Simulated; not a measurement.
# Cl₂F₂H₂OTi: what the fields show

```xyz
8

Ti   -0.0532    0.0628    0.0070
F     0.2463    0.0883    1.7429
F     1.5975   -0.0760   -0.5255
Cl   -0.6274    1.9804   -0.8989
Cl   -0.8412   -1.8084   -0.9536
O    -2.1932    0.0305    0.8870
H    -2.5769   -0.8094    0.5587
H    -2.0750   -0.0979    1.8495
```

Method: RKS PBE-D4/def2-SVP.

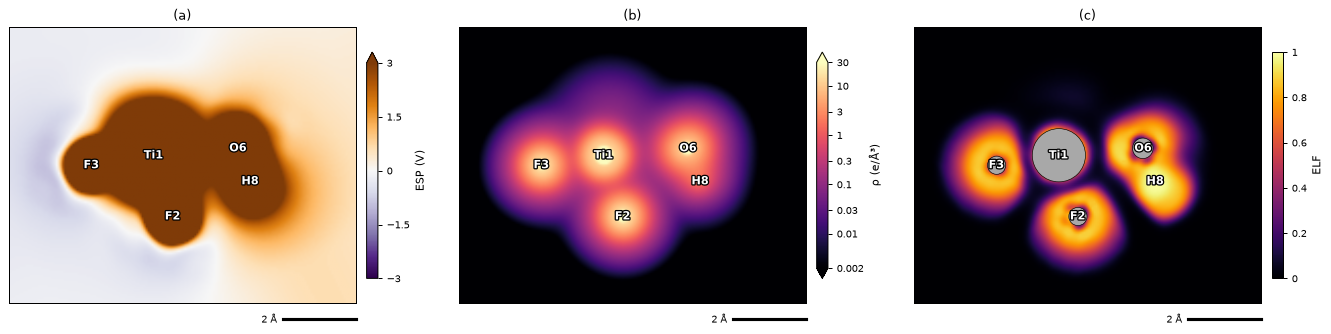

Figure 1. (a) electrostatic potential; (b) total electron density; (c) electron localisation function on the plane of atoms F2, Ti1 and O6. Grey discs cover the atomic cores in the ELF map.

### Interpret the plot.

The plane passes through Ti, F, O and H nuclei.
Ti–F (1.74 Å): ρ at the midpoint is about 1.1 e/Å³; the ELF peaks at about 0.85 in the valence shell of F, 0.5 Å from its nucleus, and drops to about 0.20 between the two atoms.
Ti–O (2.31 Å): ρ is about 0.28 e/Å³ halfway; the ELF peaks at about 0.90 in the valence shell of O, 0.6 Å from its nucleus, and is about 0.10 at the midpoint.
O–H (0.98 Å): ρ is about 3.6 e/Å³ halfway; the ELF climbs to about 1 towards the hydrogen, as it does in any bond to H (an ordinary covalent bond to hydrogen).
In this plane, outside the dense part of the molecule, the potential is most negative (−0.9 V) near F3.

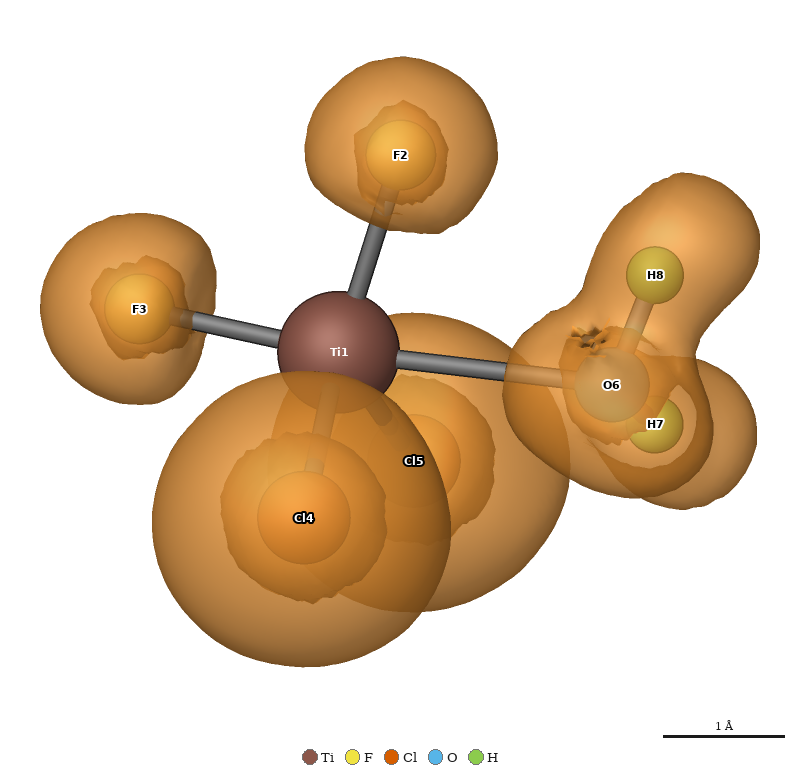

Figure 2. Isosurface of the ELF at 0.75 (orange), seen from one side. Only the valence region is drawn (cores and ρ < 0.01 e/Å³ removed).

### What do the ELF domains correspond to?

The ELF exceeds this value in two regions wrapped around Cl (the valence shell of each), two regions wrapped around F (the valence shell of each) and one joined region spread over several atoms (H, O), in which their bonds and any lone pairs are merged.


 Ti–Cl (2.20 Å): the ELF peaks at about 0.85 in the valence shell of Cl, 0.8 Å from its nucleus, and is about 0.40 at the midpoint.

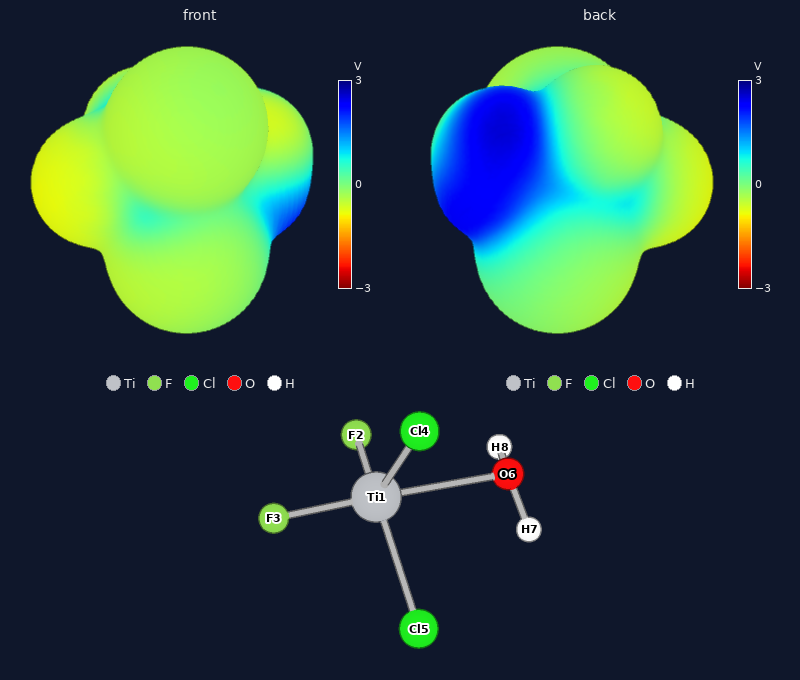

Figure 3. The electrostatic potential painted on the density surface at 0.001 e/bohr³, seen from the front and from behind; the colour scale runs from red (negative) to blue (positive). The bare structure is drawn below in the same view.

### Which sites attract a positive test charge, and which a negative one?

A positive charge is drawn to the negative regions and a negative charge to the positive ones. The most negative region (about −0.8 V) lies over F3, the most positive (about +2.5 V) over H8.

Cost: the PBE-D4/def2-SVP relaxation behind this (8 atoms in its input) took 16 s of wall time on 4 threads of Arm Neoverse V1, with a peak memory of 0.19 GiB. Command: `dft run input.yaml --threads 4 --pin off --max-ram 5120MiB --backend cpu --events-out ev --progress --plain --runs-dir out`. The host was shared, so the time is rough. The program was a development build.
